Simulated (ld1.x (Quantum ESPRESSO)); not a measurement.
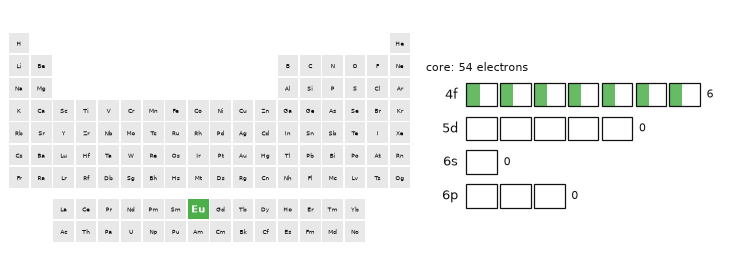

Left, the place of europium in the periodic table; right, the valence shells of the reference configuration: a box for each of the 2l + 1 orbitals, shaded by the share of the shell that is filled, with the electron count at the right.

## Pseudopotential generation for Eu (part 1 of 2)

System: europium (Eu, Z = 63), core [Xe], reference valence 4f6 5d0 6s0 6p0 (an ion of charge +3), valence charge 9.
Method: ultrasoft potential, BLYP, fully relativistic, made with ld1.x (Quantum ESPRESSO) 7.5.

Input file:
```
 &input
   title='Eu', zed=63., rel=2, dft='BLYP', iswitch=3,
   config='[Xe] 4f6 5d0 6s0 6p0', rel_dist='average',
   nld=7, rlderiv=3.40, eminld=-4.0, emaxld=5.0, deld=0.02
 /
 &inputp
   pseudotype=3, tm=.true., lloc=-1, rcloc=2.25,
   nlcc=.false.,
   file_pseudopw='Eu.UPF', file_wfcaegen='ae.wfc', file_wfcncgen='nc.wfc', file_beta='beta', file_chi='chi', file_wfcusgen='us.wfc'
 /
8
6S  1  0   0.00   0.00  2.35  2.55  0.0
6S  1  0   0.00  -1.35  2.35  2.55  0.0
6P  2  1   0.00   0.00  2.35  3.15  0.0
6P  2  1   0.00   0.30  2.35  3.15  0.0
5D  3  2   0.00   0.00  1.70  2.05  0.0
5D  3  2   0.00  -0.10  1.70  2.05  0.0
4F  4  3   6.00   0.00  0.65  0.70  0.0
4F  4  3   0.00  -0.25  0.65  0.70  0.0
 &test
   configts(1)='4f6 5d0 6s0 6p0'
 /
```

Input of the test run:
```
 &input
   title='Eu', zed=63., rel=2, dft='BLYP', iswitch=2,
   config='[Xe] 4f6 5d0 6s0 6p0', rel_dist='average'
 /
 &test
   file_pseudo='Eu.UPF', nconf=8,
   configts(1)='4f6 5d0 6s0 6p0',
   configts(2)='4f7 5d0 6s2 6p0',
   configts(3)='4f7 5d0 6s1 6p0',
   configts(4)='4f7 5d0 6s0 6p0',
   configts(5)='4f6 5d0 6s2 6p0',
   configts(6)='4f7 5d1 6s0 6p0',
   configts(7)='4f7 5d0 6s0 6p2',
   configts(8)='4f7 5d0 6s1.5 6p0'
 /
```

Hardware: 1 CPU thread, shared host.

Run as:
```bash
ld1.x < Eu.in > Eu.out
```

The program's output:
```
     Program LD1 v.7.5
     --------------------------- All-electron run ----------------------------

     Eu
     dirac relativistic calculation

     atomic number is 63.00
     dft =BLYP   lsd =0 sic =0 latt =0  beta=0.20 tr2=1.0E-14
     Exchange-correlation= BLYP
                           (   1   3   1   3   0   0   0)
     mesh =1261 r(mesh) = 100.16965 a.u. xmin = -7.00 dx = 0.01250
     1 Ry =  13.60569312 eV, c = 137.03599908

     n l j   nl                  e(Ry)          e(Ha)          e(eV)
     Spin orbit split results
     1 0 0.5 1S 1( 2.00)     -3554.3088     -1777.1544    -48358.8342
     2 0 0.5 2S 1( 2.00)      -585.3175      -292.6587     -7963.6497
     2 1 0.5 2P 1( 2.00)      -555.4008      -277.7004     -7556.6124
     2 1 1.5 2P 1( 4.00)      -507.7547      -253.8773     -6908.3542
     3 0 0.5 3S 1( 2.00)      -130.6381       -65.3191     -1777.4225
     3 1 0.5 3P 1( 2.00)      -117.7237       -58.8618     -1601.7122
     3 1 1.5 3P 1( 4.00)      -108.0140       -54.0070     -1469.6051
     4 0 0.5 4S 1( 2.00)       -27.7865       -13.8932      -378.0544
     4 1 0.5 4P 1( 2.00)       -22.7964       -11.3982      -310.1610
     4 1 1.5 4P 1( 4.00)       -20.6423       -10.3212      -280.8533
     3 2 1.5 3D 1( 4.00)       -85.6680       -42.8340     -1165.5726
     3 2 2.5 3D 1( 6.00)       -83.5556       -41.7778     -1136.8316
     5 0 0.5 5S 1( 2.00)        -5.3359        -2.6680       -72.5986
     5 1 0.5 5P 1( 2.00)        -3.9451        -1.9725       -53.6758
     5 1 1.5 5P 1( 4.00)        -3.6347        -1.8173       -49.4521
     4 2 1.5 4D 1( 4.00)       -12.4252        -6.2126      -169.0535
     4 2 2.5 4D 1( 6.00)       -12.0372        -6.0186      -163.7742
     4 3 2.5 4F 1( 2.57)        -2.4450        -1.2225       -33.2658
     4 3 3.5 4F 1( 3.43)        -2.3950        -1.1975       -32.5862
     5 2 1.5 5D 1( 0.00)        -1.8231        -0.9115       -24.8040
     5 2 2.5 5D 1( 0.00)        -1.7930        -0.8965       -24.3944
     6 0 0.5 6S 1( 0.00)        -1.6600        -0.8300       -22.5861
     6 1 0.5 6P 1( 0.00)        -1.3170        -0.6585       -17.9189
     6 1 1.5 6P 1( 0.00)        -1.2597        -0.6298       -17.1388
     Averaged results
     1 0     1S 1( 2.00)     -3554.3088     -1777.1544    -48358.8342
     2 0     2S 1( 2.00)      -585.3175      -292.6587     -7963.6497
     2 1     2P 1( 6.00)      -523.6367      -261.8184     -7124.4403
     3 0     3S 1( 2.00)      -130.6381       -65.3191     -1777.4225
     3 1     3P 1( 6.00)      -111.2505       -55.6253     -1513.6408
     4 0     4S 1( 2.00)       -27.7865       -13.8932      -378.0544
     4 1     4P 1( 6.00)       -21.3604       -10.6802      -290.6225
     3 2     3D 1(10.00)       -84.4006       -42.2003     -1148.3280
     5 0     5S 1( 2.00)        -5.3359        -2.6680       -72.5986
     5 1     5P 1( 6.00)        -3.7381        -1.8691       -50.8600
     4 2     4D 1(10.00)       -12.1924        -6.0962      -165.8859
     4 3     4F 1( 6.00)        -2.4164        -1.2082       -32.8775
     5 2     5D 1( 0.00)        -1.8050        -0.9025       -24.5583
     6 0     6S 1( 0.00)        -1.6600        -0.8300       -22.5861
     6 1     6P 1( 0.00)        -1.2788        -0.6394       -17.3988

     final scf error:  7.4E-15 reached in  24 iterations

     Etot =  -21702.902802 Ry,  -10851.451401 Ha, -295283.035400 eV

     Ekin =   23603.334363 Ry,   11801.667181 Ha,  321139.724022 eV
     Encl =  -53123.488932 Ry,  -26561.744466 Ha, -722781.888027 eV
     Eh   =    8303.328178 Ry,    4151.664089 Ha,  112972.535088 eV
     Exc  =    -486.076411 Ry,    -243.038206 Ha,   -6613.406483 eV

     normalization and overlap integrals

     s(1S/1S) =  1.000000  <r> =   0.0223  <r2> =    0.0007  r(max) =   0.0142
     s(2S/2S) =  1.000000  <r> =   0.0946  <r2> =    0.0106  r(max) =   0.0806
     s(2P/2P) =  1.000000  <r> =   0.0791  <r2> =    0.0077  r(max) =   0.0612
     s(2P/2P) =  1.000000  <r> =   0.0858  <r2> =    0.0090  r(max) =   0.0668
     s(3S/3S) =  1.000000  <r> =   0.2492  <r2> =    0.0711  r(max) =   0.2304
     s(3P/3P) =  1.000000  <r> =   0.2388  <r2> =    0.0663  r(max) =   0.2164
     s(3P/3P) =  1.000000  <r> =   0.2517  <r2> =    0.0735  r(max) =   0.2275
     s(4S/4S) =  1.000000  <r> =   0.5653  <r2> =    0.3608  r(max) =   0.5256
     s(4P/4P) =  1.000000  <r> =   0.5781  <r2> =    0.3805  r(max) =   0.5323
     s(4P/4P) =  1.000000  <r> =   0.6073  <r2> =    0.4196  r(max) =   0.5595
     s(3D/3D) =  1.000000  <r> =   0.2236  <r2> =    0.0589  r(max) =   0.1817
     s(3D/3D) =  1.000000  <r> =   0.2276  <r2> =    0.0609  r(max) =   0.1863
     s(5S/5S) =  1.000000  <r> =   1.3498  <r2> =    2.0456  r(max) =   1.2145
     s(5P/5P) =  1.000000  <r> =   1.5006  <r2> =    2.5448  r(max) =   1.3256
     s(5P/5P) =  1.000000  <r> =   1.5848  <r2> =    2.8377  r(max) =   1.3936
     s(4D/4D) =  1.000000  <r> =   0.6456  <r2> =    0.4836  r(max) =   0.5666
     s(4D/4D) =  1.000000  <r> =   0.6559  <r2> =    0.4990  r(max) =   0.5737
     s(4F/4F) =  1.000000  <r> =   0.8726  <r2> =    0.9828  r(max) =   0.5809
     s(4F/4F) =  1.000000  <r> =   0.8833  <r2> =    1.0086  r(max) =   0.5882
     s(5D/5D) =  1.000000  <r> =   2.1906  <r2> =    5.5084  r(max) =   1.8119
     s(5D/5D) =  1.000000  <r> =   2.2261  <r2> =    5.6843  r(max) =   1.8577
     s(6S/6S) =  1.000000  <r> =   3.1548  <r2> =   11.0530  r(max) =   2.9502
     s(6P/6P) =  1.000000  <r> =   3.5926  <r2> =   14.3706  r(max) =   3.3430
     s(6P/6P) =  1.000000  <r> =   3.7304  <r2> =   15.4997  r(max) =   3.4707

     ------------------------ End of All-electron run ------------------------

     --------------------- Generating US pseudopotential ---------------------

      Generating local potential from pseudized AE potential:
      Matching radius rcloc =   2.2500

      Local pseudo, rcloc= 2.241 Estimated cut-off energy=     4.59 Ry

     Fully relativistic calculation: |psi|^2

     Wfc 6S LC norm =  0.99994250 SC norm =  0.00005556 missing  0.00000194

     Wfc 6P LC norm =  0.99995310 SC norm =  0.00004648 missing  0.00000042

     Wfc 6P LC norm =  0.99995534 SC norm =  0.00004081 missing  0.00000385

     Wfc 5D LC norm =  0.99990028 SC norm =  0.00009964 missing  0.00000008

     Wfc 5D LC norm =  0.99990339 SC norm =  0.00009551 missing  0.00000110

     Wfc 4F LC norm =  0.99949062 SC norm =  0.00050938 missing  0.00000000

     Wfc 4F LC norm =  0.99949947 SC norm =  0.00050052 missing  0.00000002

      Wfc   6S  rcut= 2.356  Using Troullier-Martins method
      Wfc-us  6S rcutus= 2.539  Estimated cut-off energy=    18.47 Ry

      Wfc   6S  rcut= 2.356  Using Troullier-Martins method
      Wfc-us  6S rcutus= 2.539  Estimated cut-off energy=    18.78 Ry

      Wfc   6P  rcut= 2.356  Using Troullier-Martins method
      Wfc-us  6P rcutus= 3.180  Estimated cut-off energy=     7.25 Ry

      Wfc   6P  rcut= 2.356  Using Troullier-Martins method
      Wfc-us  6P rcutus= 3.180  Estimated cut-off energy=     7.11 Ry

      Wfc   6P  rcut= 2.356  Using Troullier-Martins method
      Wfc-us  6P rcutus= 3.180  Estimated cut-off energy=    10.25 Ry

      Wfc   6P  rcut= 2.356  Using Troullier-Martins method
      Wfc-us  6P rcutus= 3.180  Estimated cut-off energy=     9.68 Ry

      Wfc   5D  rcut= 1.702  Using Troullier-Martins method
      Wfc-us  5D rcutus= 2.028  Estimated cut-off energy=    27.36 Ry

      Wfc   5D  rcut= 1.702  Using Troullier-Martins method
      Wfc-us  5D rcutus= 2.028  Estimated cut-off energy=    27.30 Ry

      Wfc   5D  rcut= 1.702  Using Troullier-Martins method
      Wfc-us  5D rcutus= 2.028  Estimated cut-off energy=    32.67 Ry

      Wfc   5D  rcut= 1.702  Using Troullier-Martins method
      Wfc-us  5D rcutus= 2.028  Estimated cut-off energy=    32.20 Ry

      Wfc   4F  rcut= 0.642  Using Troullier-Martins method
      Wfc-us  4F rcutus= 0.692  Estimated cut-off energy=   320.94 Ry

      Wfc   4F  rcut= 0.642  Using Troullier-Martins method
      Wfc-us  4F rcutus= 0.692  Estimated cut-off energy=   320.77 Ry

      Wfc   4F  rcut= 0.642  Using Troullier-Martins method
      Wfc-us  4F rcutus= 0.692  Estimated cut-off energy=   327.36 Ry

      Wfc   4F  rcut= 0.642  Using Troullier-Martins method
      Wfc-us  4F rcutus= 0.692  Estimated cut-off energy=   326.95 Ry

     ------------------- End of pseudopotential generation -------------------

     --------------------------- All-electron run ----------------------------

     Eu
     dirac relativistic calculation

     atomic number is 63.00
     dft =BLYP   lsd =0 sic =0 latt =0  beta=0.20 tr2=1.0E-14
     Exchange-correlation= BLYP
                           (   1   3   1   3   0   0   0)
     mesh =1261 r(mesh) = 100.16965 a.u. xmin = -7.00 dx = 0.01250
     1 Ry =  13.60569312 eV, c = 137.03599908

     n l j   nl                  e(Ry)          e(Ha)          e(eV)
     Spin orbit split results
     1 0 0.5 1S 1( 2.00)     -3554.3088     -1777.1544    -48358.8342
     2 0 0.5 2S 1( 2.00)      -585.3175      -292.6587     -7963.6497
     2 1 0.5 2P 1( 2.00)      -555.4008      -277.7004     -7556.6124
     2 1 1.5 2P 1( 4.00)      -507.7547      -253.8773     -6908.3542
     3 0 0.5 3S 1( 2.00)      -130.6381       -65.3191     -1777.4225
     3 1 0.5 3P 1( 2.00)      -117.7237       -58.8618     -1601.7122
     3 1 1.5 3P 1( 4.00)      -108.0140       -54.0070     -1469.6051
     4 0 0.5 4S 1( 2.00)       -27.7865       -13.8932      -378.0544
     4 1 0.5 4P 1( 2.00)       -22.7964       -11.3982      -310.1610
     4 1 1.5 4P 1( 4.00)       -20.6423       -10.3212      -280.8533
     3 2 1.5 3D 1( 4.00)       -85.6680       -42.8340     -1165.5726
     3 2 2.5 3D 1( 6.00)       -83.5556       -41.7778     -1136.8316
     5 0 0.5 5S 1( 2.00)        -5.3359        -2.6680       -72.5986
     5 1 0.5 5P 1( 2.00)        -3.9451        -1.9725       -53.6758
     5 1 1.5 5P 1( 4.00)        -3.6347        -1.8173       -49.4521
     4 2 1.5 4D 1( 4.00)       -12.4252        -6.2126      -169.0535
     4 2 2.5 4D 1( 6.00)       -12.0372        -6.0186      -163.7742
     4 3 2.5 4F 1( 2.57)        -2.4450        -1.2225       -33.2658
     4 3 3.5 4F 1( 3.43)        -2.3950        -1.1975       -32.5862
     5 2 1.5 5D 1( 0.00)        -1.8231        -0.9115       -24.8040
     5 2 2.5 5D 1( 0.00)        -1.7930        -0.8965       -24.3944
     6 0 0.5 6S 1( 0.00)        -1.6600        -0.8300       -22.5861
     6 1 0.5 6P 1( 0.00)        -1.3170        -0.6585       -17.9189
     6 1 1.5 6P 1( 0.00)        -1.2597        -0.6298       -17.1388
     Averaged results
     1 0     1S 1( 2.00)     -3554.3088     -1777.1544    -48358.8342
     2 0     2S 1( 2.00)      -585.3175      -292.6587     -7963.6497
     2 1     2P 1( 6.00)      -523.6367      -261.8184     -7124.4403
     3 0     3S 1( 2.00)      -130.6381       -65.3191     -1777.4225
     3 1     3P 1( 6.00)      -111.2505       -55.6253     -1513.6408
     4 0     4S 1( 2.00)       -27.7865       -13.8932      -378.0544
     4 1     4P 1( 6.00)       -21.3604       -10.6802      -290.6225
     3 2     3D 1(10.00)       -84.4006       -42.2003     -1148.3280
     5 0     5S 1( 2.00)        -5.3359        -2.6680       -72.5986
     5 1     5P 1( 6.00)        -3.7381        -1.8691       -50.8600
     4 2     4D 1(10.00)       -12.1924        -6.0962      -165.8859
     4 3     4F 1( 6.00)        -2.4164        -1.2082       -32.8775
     5 2     5D 1( 0.00)        -1.8050        -0.9025       -24.5583
     6 0     6S 1( 0.00)        -1.6600        -0.8300       -22.5861
     6 1     6P 1( 0.00)        -1.2788        -0.6394       -17.3988

     final scf error:  7.4E-15 reached in  24 iterations

     Etot =  -21702.902802 Ry,  -10851.451401 Ha, -295283.035400 eV

     Ekin =   23603.334363 Ry,   11801.667181 Ha,  321139.724022 eV
     Encl =  -53123.488932 Ry,  -26561.744466 Ha, -722781.888027 eV
     Eh   =    8303.328178 Ry,    4151.664089 Ha,  112972.535088 eV
     Exc  =    -486.076411 Ry,    -243.038206 Ha,   -6613.406483 eV

     normalization and overlap integrals

     s(1S/1S) =  1.000000  <r> =   0.0223  <r2> =    0.0007  r(max) =   0.0142
     s(2S/2S) =  1.000000  <r> =   0.0946  <r2> =    0.0106  r(max) =   0.0806
     s(2P/2P) =  1.000000  <r> =   0.0791  <r2> =    0.0077  r(max) =   0.0612
     s(2P/2P) =  1.000000  <r> =   0.0858  <r2> =    0.0090  r(max) =   0.0668
     s(3S/3S) =  1.000000  <r> =   0.2492  <r2> =    0.0711  r(max) =   0.2304
     s(3P/3P) =  1.000000  <r> =   0.2388  <r2> =    0.0663  r(max) =   0.2164
     s(3P/3P) =  1.000000  <r> =   0.2517  <r2> =    0.0735  r(max) =   0.2275
     s(4S/4S) =  1.000000  <r> =   0.5653  <r2> =    0.3608  r(max) =   0.5256
     s(4P/4P) =  1.000000  <r> =   0.5781  <r2> =    0.3805  r(max) =   0.5323
     s(4P/4P) =  1.000000  <r> =   0.6073  <r2> =    0.4196  r(max) =   0.5595
     s(3D/3D) =  1.000000  <r> =   0.2236  <r2> =    0.0589  r(max) =   0.1817
     s(3D/3D) =  1.000000  <r> =   0.2276  <r2> =    0.0609  r(max) =   0.1863
     s(5S/5S) =  1.000000  <r> =   1.3498  <r2> =    2.0456  r(max) =   1.2145
     s(5P/5P) =  1.000000  <r> =   1.5006  <r2> =    2.5448  r(max) =   1.3256
     s(5P/5P) =  1.000000  <r> =   1.5848  <r2> =    2.8377  r(max) =   1.3936
     s(4D/4D) =  1.000000  <r> =   0.6456  <r2> =    0.4836  r(max) =   0.5666
     s(4D/4D) =  1.000000  <r> =   0.6559  <r2> =    0.4990  r(max) =   0.5737
     s(4F/4F) =  1.000000  <r> =   0.8726  <r2> =    0.9828  r(max) =   0.5809
     s(4F/4F) =  1.000000  <r> =   0.8833  <r2> =    1.0086  r(max) =   0.5882
     s(5D/5D) =  1.000000  <r> =   2.1906  <r2> =    5.5084  r(max) =   1.8119
     s(5D/5D) =  1.000000  <r> =   2.2261  <r2> =    5.6843  r(max) =   1.8577
     s(6S/6S) =  1.000000  <r> =   3.1548  <r2> =   11.0530  r(max) =   2.9502
     s(6P/6P) =  1.000000  <r> =   3.5926  <r2> =   14.3706  r(max) =   3.3430
     s(6P/6P) =  1.000000  <r> =   3.7304  <r2> =   15.4997  r(max) =   3.4707

     ------------------------ End of All-electron run ------------------------

     Computing logarithmic derivative in   3.40633

       Warning: n=1, l=0 expected 0 nodes, found 1
       Setting wfc to zero for this iteration
       (This warning will only be printed once per wavefunction)

       Zero norm: self consistency problem; state:  5 (l=  0, j=0.5)

       Warning: n=2, l=1 expected 0 nodes, found 1
       Setting wfc to zero for this iteration
       (This warning will only be printed once per wavefunction)

       Zero norm: self consistency problem; state:  7 (l=  1, j=1.5)
     Computing logarithmic derivative in   3.40633
     Computing the partial wave expansion
     R is outside the sphere for l=    0 j= 0.50
     R is outside the sphere for l=    0 j= 0.50
     R is outside the sphere for l=    1 j= 0.50
     R is outside the sphere for l=    1 j= 0.50
     R is outside the sphere for l=    1 j= 1.50
     R is outside the sphere for l=    1 j= 1.50
     R is outside the sphere for l=    2 j= 1.50
     R is outside the sphere for l=    2 j= 1.50
     R is outside the sphere for l=    2 j= 2.50
     R is outside the sphere for l=    2 j= 2.50
     R is outside the sphere for l=    3 j= 2.50
     R is outside the sphere for l=    3 j= 2.50
     R is outside the sphere for l=    3 j= 3.50
     R is outside the sphere for l=    3 j= 3.50

     ---------------------- Testing the pseudopotential ----------------------

     Eu
     dirac relativistic calculation

     atomic number is 63.00   valence charge is  9.00
     dft =BLYP   lsd =0 sic =0 latt =0  beta=0.20 tr2=1.0E-14
     mesh =1261 r(mesh) = 100.16965 xmin = -7.00 dx = 0.01250

     n l  j  nl             e AE (Ry)       e PS (Ry)    De AE-PS (Ry)
     4 3 2.5 4F   1( 2.57)       -2.44499       -2.44499       -0.00000
     4 3 3.5 4F   1( 3.43)       -2.39504       -2.39504        0.00000
     3 2 1.5 5D   1( 0.00)       -1.82306       -1.82306       -0.00000
     3 2 2.5 5D   1( 0.00)       -1.79296       -1.79296        0.00000
     1 0 0.5 6S   1( 0.00)       -1.66005       -1.66005        0.00000
     2 1 0.5 6P   1( 0.00)       -1.31701       -1.31701       -0.00000
     2 1 1.5 6P   1( 0.00)       -1.25968       -1.25968        0.00000

     eps = 4.6E-16  iter =  4

     Etot =  -21702.902802 Ry,  -10851.451401 Ha, -295283.035400 eV
     Etotps =   -49.968277 Ry,     -24.984139 Ha,    -679.853048 eV

     Ekin =     165.790723 Ry,      82.895362 Ha,    2255.697704 eV
     Encl =    -120.224879 Ry,     -60.112439 Ha,   -1635.742805 eV
     Ehrt =      38.093598 Ry,      19.046799 Ha,     518.289806 eV
     Ecxc =      -9.101624 Ry,      -4.550812 Ha,    -123.833907 eV
     Epseu=    -124.526096 Ry,     -62.263048 Ha,   -1694.263846 eV

     ---------------------- End of pseudopotential test ----------------------
```

Output of the test run (extracts):
```
     ---------------------- Testing the pseudopotential ----------------------

     Eu
     dirac relativistic calculation

     atomic number is 63.00   valence charge is  9.00
     dft =BLYP   lsd =0 sic =0 latt =0  beta=0.20 tr2=1.0E-14
     mesh =1261 r(mesh) = 100.16965 xmin = -7.00 dx = 0.01250

     n l  j  nl             e AE (Ry)       e PS (Ry)    De AE-PS (Ry)
     4 3 2.5 4F   1( 2.57)       -2.44499       -2.44499       -0.00000
     4 3 3.5 4F   1( 3.43)       -2.39504       -2.39504        0.00000
     3 2 1.5 5D   1( 0.00)       -1.82306       -1.82306       -0.00000
     3 2 2.5 5D   1( 0.00)       -1.79296       -1.79296        0.00000
     1 0 0.5 6S   1( 0.00)       -1.66005       -1.66005        0.00000
     2 1 0.5 6P   1( 0.00)       -1.31701       -1.31701       -0.00000
     2 1 1.5 6P   1( 0.00)       -1.25968       -1.25968        0.00000

     eps = 3.2E-16  iter =  4

     Etot =  -21702.902802 Ry,  -10851.451401 Ha, -295283.035399 eV
     Etotps =   -49.968277 Ry,     -24.984139 Ha,    -679.853048 eV

     Ekin =     165.790723 Ry,      82.895362 Ha,    2255.697704 eV
     Encl =    -120.224879 Ry,     -60.112439 Ha,   -1635.742805 eV
     Ehrt =      38.093598 Ry,      19.046799 Ha,     518.289807 eV
     Ecxc =      -9.101624 Ry,      -4.550812 Ha,    -123.833907 eV
     Epseu=    -124.526096 Ry,     -62.263048 Ha,   -1694.263847 eV

     ---------------------- End of pseudopotential test ----------------------

     ---------------------- Testing the pseudopotential ----------------------

     Eu
     dirac relativistic calculation

     atomic number is 63.00   valence charge is  9.00
     dft =BLYP   lsd =0 sic =0 latt =0  beta=0.20 tr2=1.0E-14
     mesh =1261 r(mesh) = 100.16965 xmin = -7.00 dx = 0.01250

     n l  j  nl             e AE (Ry)       e PS (Ry)    De AE-PS (Ry)
     4 3 2.5 4F   1( 3.00)       -0.20821       -0.06246       -0.14575  !
     4 3 3.5 4F   1( 4.00)       -0.16295       -0.04888       -0.11406  !
     3 2 1.5 5D   1( 0.00)       -0.11255       -0.11255        0.00000
     3 2 2.5 5D   1( 0.00)       -0.09931       -0.09931        0.00000
     1 0 0.5 6S   1( 2.00)       -0.25678       -0.25678        0.00000
     2 1 0.5 6P   1( 0.00)       -0.08725       -0.08725        0.00000
     2 1 1.5 6P   1( 0.00)       -0.07351       -0.07351        0.00000

     eps = 9.2E-29  iter =  4

     Etot =  -21705.952979 Ry,  -10852.976489 Ha, -295324.535170 eV
     Etotps =    -0.896485 Ry,      -0.448243 Ha,     -12.197303 eV
     dEtot_ae =      -3.050177 Ry
     dEtot_ps =      49.071792 Ry,   Delta E=     -52.121969 Ry

     Ekin =      -0.896485 Ry,      -0.448243 Ha,     -12.197303 eV
     Encl =       0.000000 Ry,       0.000000 Ha,       0.000000 eV
     Ehrt =       0.000000 Ry,       0.000000 Ha,       0.000000 eV
     Ecxc =       0.000000 Ry,       0.000000 Ha,       0.000000 eV

     ---------------------- End of pseudopotential test ----------------------
```

(Continued in part 2.) Outcome of the run: generated, with a ghost state; ld1.x warns of wrong node counts.

Run time: the calculation behind this took 3 s of wall time on one thread (processor not recorded).
